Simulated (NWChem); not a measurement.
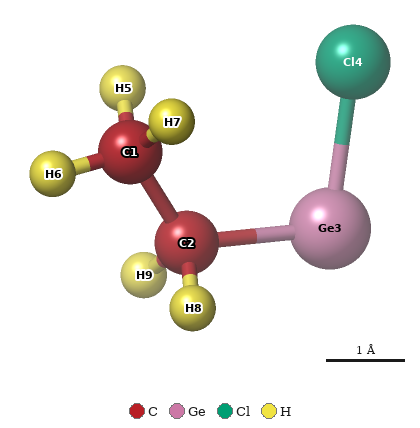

The structure as given in the input (ball-and-stick view, seen at a tilt; atoms are numbered from 1 in the order of the input). Sticks mark near contacts. Bond lengths as drawn: Cl–Ge 2.20 Å, C–C 1.52 Å, C–Ge 1.99 Å and C–H 1.09 to 1.10 Å.

Energy and gradient calculation, with input and output: C₂H₅ClGe (part 1 of 2)

C₂H₅ClGe, SMILES C[CH2][Ge][Cl], computed with HF/def2-SVP, RHF (NWChem 7.3.0).

The geometry comes from this level: PBE0-D4/def2-TZVP.

Log
```
Northwest Computational Chemistry Package (NWChem) 7.3.0
             --------------------------------------------------------

           Job information
           ---------------

    nwchem branch   = 7.3.0
    use scalapack   = T
    input           = sp.nw
    prefix          = sp.
    data base       = ./sp.db
    status          = startup
    nproc           =        1

           Memory information
           ------------------

    heap     =     72089596 doubles =      550.0 Mbytes
    stack    =     72089601 doubles =      550.0 Mbytes
    global   =    144179200 doubles =     1100.0 Mbytes (distinct from heap & stack)
    total    =    288358397 doubles =     2200.0 Mbytes
    verify   = yes
    hardfail = no

           Directory information
           ---------------------

  0 permanent = .
  0 scratch   = .

                                NWChem Input Module
                                -------------------

                                     C2H5ClGe
                                     --------

 Scaling coordinates for geometry "geometry" by  1.889725989
 (inverse scale =  0.529177249)

                             Geometry "geometry" -> ""
                             -------------------------

 Output coordinates in angstroms (scale by  1.889725989 to convert to a.u.)

  No.       Tag          Charge          X              Y              Z
 ---- ---------------- ---------- -------------- -------------- --------------
    1 C                    6.0000    -0.16170000     0.92280000    -0.02620000
    2 C                    6.0000    -0.08300000    -0.42750000     0.65960000
    3 Ge                  32.0000     0.54460000    -2.05150000    -0.31130000
    4 Cl                  17.0000     0.83190000    -1.19310000    -2.31290000
    5 H                    1.0000    -0.82500000     0.89140000    -0.89250000
    6 H                    1.0000    -0.53300000     1.69600000     0.65250000
    7 H                    1.0000     0.81660000     1.24160000    -0.39150000
    8 H                    1.0000     0.56200000    -0.39110000     1.55050000
    9 H                    1.0000    -1.06400000    -0.73490000     1.05480000

      Atomic Mass
      -----------

      C                 12.000000
      Ge                73.921900
      Cl                34.968850
      H                  1.007825

 Effective nuclear repulsion energy (a.u.)     325.8065965994

            Nuclear Dipole moment (a.u.)
            ----------------------------
        X                 Y               Z
 ---------------- ---------------- ----------------
    54.9114688036  -151.6616599669   -82.2157416674

            XYZ format geometry
            -------------------
     9
 geometry
 C                    -0.16170000     0.92280000    -0.02620000
 C                    -0.08300000    -0.42750000     0.65960000
 Ge                    0.54460000    -2.05150000    -0.31130000
 Cl                    0.83190000    -1.19310000    -2.31290000
 H                    -0.82500000     0.89140000    -0.89250000
 H                    -0.53300000     1.69600000     0.65250000
 H                     0.81660000     1.24160000    -0.39150000
 H                     0.56200000    -0.39110000     1.55050000
 H                    -1.06400000    -0.73490000     1.05480000

 ==============================================================================
                                internuclear distances
 ------------------------------------------------------------------------------
       center one      |      center two      | atomic units |  angstroms
 ------------------------------------------------------------------------------
    2 C                |   1 C                |     2.86580  |     1.51652
    3 Ge               |   2 C                |     3.76710  |     1.99347
    4 Cl               |   3 Ge               |     4.15129  |     2.19677
    5 H                |   1 C                |     2.06268  |     1.09153
    6 H                |   1 C                |     2.06693  |     1.09377
    7 H                |   1 C                |     2.06331  |     1.09186
    8 H                |   2 C                |     2.07960  |     1.10048
    9 H                |   2 C                |     2.08131  |     1.10138
 ------------------------------------------------------------------------------
                         number of included internuclear distances:          8
 ==============================================================================

 ==============================================================================
                                 internuclear angles
 ------------------------------------------------------------------------------
        center 1       |       center 2       |       center 3       |  degrees
 ------------------------------------------------------------------------------
    2 C                |   1 C                |   5 H                |   111.40
    2 C                |   1 C                |   6 H                |   111.50
    2 C                |   1 C                |   7 H                |   111.39
    5 H                |   1 C                |   6 H                |   107.85
    5 H                |   1 C                |   7 H                |   106.70
    6 H                |   1 C                |   7 H                |   107.78
    1 C                |   2 C                |   3 Ge               |   121.43
    1 C                |   2 C                |   8 H                |   111.53
    1 C                |   2 C                |   9 H                |   111.38
    3 Ge               |   2 C                |   8 H                |   103.69
    3 Ge               |   2 C                |   9 H                |   103.17
    8 H                |   2 C                |   9 H                |   103.93
    2 C                |   3 Ge               |   4 Cl               |    99.59
 ------------------------------------------------------------------------------
                            number of included internuclear angles:         13
 ==============================================================================

 Summary of "ao basis" -> "" (spherical)
 ------------------------------------------------------------------------------
       Tag                 Description            Shells   Functions and Types
 ---------------- ------------------------------  ------  ---------------------
 *                          def2-SVP                  on all atoms

                      Basis "ao basis" -> "ao basis" (spherical)
                      -----
  [basis functions not shown]

 Summary of "ao basis" -> "ao basis" (spherical)
 ------------------------------------------------------------------------------
       Tag                 Description            Shells   Functions and Types
 ---------------- ------------------------------  ------  ---------------------
 C                          def2-SVP                 6       14   3s2p1d
 Ge                         def2-SVP                12       32   5s4p3d
 Cl                         def2-SVP                 8       18   4s3p1d
 H                          def2-SVP                 3        5   2s1p

                                 NWChem SCF Module
                                 -----------------

                                     C2H5ClGe

  ao basis        = "ao basis"
  functions       =   103
  atoms           =     9
  closed shells   =    33
  open shells     =     0
  charge          =   0.00
  wavefunction    = RHF
  input vectors   = atomic
  output vectors  = ./sp.movecs
  use symmetry    = F
  symmetry adapt  = F

 Summary of "ao basis" -> "ao basis" (spherical)
 ------------------------------------------------------------------------------
       Tag                 Description            Shells   Functions and Types
 ---------------- ------------------------------  ------  ---------------------
 C                          def2-SVP                 6       14   3s2p1d
 Ge                         def2-SVP                12       32   5s4p3d
 Cl                         def2-SVP                 8       18   4s3p1d
 H                          def2-SVP                 3        5   2s1p

 Forming initial guess at       0.0s

      Superposition of Atomic Density Guess
      -------------------------------------

 Sum of atomic energies:       -2612.11302566

      Non-variational initial energy
      ------------------------------

 Total energy =   -2613.759159
 1-e energy   =   -4282.399330
 2-e energy   =    1342.833574
 HOMO         =      -0.226159
 LUMO         =      -0.046605

 Starting SCF solution at       0.6s

 ----------------------------------------------
         Quadratically convergent ROHF

 Convergence threshold     :          1.000E-08
 Maximum no. of iterations :           80
 Final Fock-matrix accuracy:          1.000E-10
 ----------------------------------------------

              iter       energy          gnorm     gmax       time
             ----- ------------------- --------- --------- --------
                 1    -2613.0244156377  7.27D-01  1.69D-01      1.7
                 2    -2613.0673221057  3.13D-01  6.01D-02      2.8
                 3    -2613.0747240805  2.37D-02  5.49D-03      5.5
                 4    -2613.0748051918  1.63D-04  3.95D-05     11.1
                 5    -2613.0748051961  1.14D-08  3.14D-09     22.0
                 6    -2613.0748051961  8.43D-10  5.03D-10     25.4

       Final RHF  results
       ------------------

         Total SCF energy =  -2613.074805196102
      One-electron energy =  -4284.954381843745
      Two-electron energy =   1346.072980048243
 Nuclear repulsion energy =    325.806596599400

        Time for solution =     24.9s

             Final eigenvalues
             -----------------

              1
    1 -405.2267
    2 -104.7654
    3  -52.1541
    4  -46.2549
    5  -46.2538
    6  -46.2524
    7  -11.2306
    8  -11.2260
    9  -10.5286
   10   -8.0028
   11   -8.0009
   12   -8.0004
   13   -7.2111
   14   -5.1897
   15   -5.1860
   16   -5.1801
   17   -1.6649
   18   -1.6631
   19   -1.6561
   20   -1.6546
   21   -1.6510
   22   -1.0639
   23   -1.0141
   24   -0.8443
   25   -0.6418
   26   -0.6105
   27   -0.5683
   28   -0.5334
   29   -0.4973
   30   -0.4555
   31   -0.4505
   32   -0.4395
   33   -0.3319
   34    0.0233
   35    0.1310
   36    0.1633
   37    0.2161
   38    0.2360
   39    0.2407
   40    0.2683
   41    0.2772
   42    0.3139
   43    0.3837

                       ROHF Final Molecular Orbital Analysis
                       -------------------------------------

 Vector   22  Occ=2.000000D+00  E=-1.063901D+00
              MO Center=  7.4D-01, -1.2D+00, -2.0D+00, r^2= 1.5D+00
   Bfn.  Coefficient  Atom+Function         Bfn.  Coefficient  Atom+Function
  ----- ------------  ---------------      ----- ------------  ---------------
    63      0.653337  4 Cl s                 62     -0.494889  4 Cl s
    64      0.402756  4 Cl s

 Vector   23  Occ=2.000000D+00  E=-1.014067D+00
              MO Center= -6.5D-02,  1.5D-01,  1.6D-01, r^2= 2.1D+00
   Bfn.  Coefficient  Atom+Function         Bfn.  Coefficient  Atom+Function
  ----- ------------  ---------------      ----- ------------  ---------------
     2      0.347229  1 C  s                 16      0.340209  2 C  s
    63     -0.199672  4 Cl s                  1     -0.180199  1 C  s
    15     -0.177556  2 C  s

 Vector   24  Occ=2.000000D+00  E=-8.443417D-01
              MO Center= -1.2D-01,  1.7D-01,  3.4D-01, r^2= 2.4D+00
   Bfn.  Coefficient  Atom+Function         Bfn.  Coefficient  Atom+Function
  ----- ------------  ---------------      ----- ------------  ---------------
     2      0.312524  1 C  s                 16     -0.296442  2 C  s
    32     -0.172709  3 Ge s                 94     -0.165266  8 H  s
    99     -0.165597  9 H  s                  1     -0.159767  1 C  s
    79      0.155950  5 H  s                 89      0.156414  7 H  s
    84      0.152668  6 H  s                 15      0.150348  2 C  s

 Vector   25  Occ=2.000000D+00  E=-6.418426D-01
              MO Center=  3.6D-01, -1.0D+00, -5.4D-01, r^2= 3.7D+00
   Bfn.  Coefficient  Atom+Function         Bfn.  Coefficient  Atom+Function
  ----- ------------  ---------------      ----- ------------  ---------------
    32      0.556298  3 Ge s                 31     -0.346752  3 Ge s
    73      0.218164  4 Cl pz                63     -0.178518  4 Cl s
    70      0.178503  4 Cl pz                20     -0.169879  2 C  pz
     6     -0.151733  1 C  pz

 Vector   26  Occ=2.000000D+00  E=-6.104953D-01
              MO Center= -1.2D-01,  1.4D-01,  3.8D-01, r^2= 2.1D+00
   Bfn.  Coefficient  Atom+Function         Bfn.  Coefficient  Atom+Function
  ----- ------------  ---------------      ----- ------------  ---------------
    18      0.293796  2 C  px                 4      0.269048  1 C  px
    99     -0.215520  9 H  s                 94      0.213199  8 H  s
    89      0.194028  7 H  s                 79     -0.190826  5 H  s
    21      0.157058  2 C  px
```

Time and hardware: the NWChem run behind this (9 atoms in its input) took 32 s of wall time on one thread of Intel Xeon Platinum 8488C (Sapphire Rapids). The command was `nwchem sp.nw > sp.out`. The host was shared with other jobs.
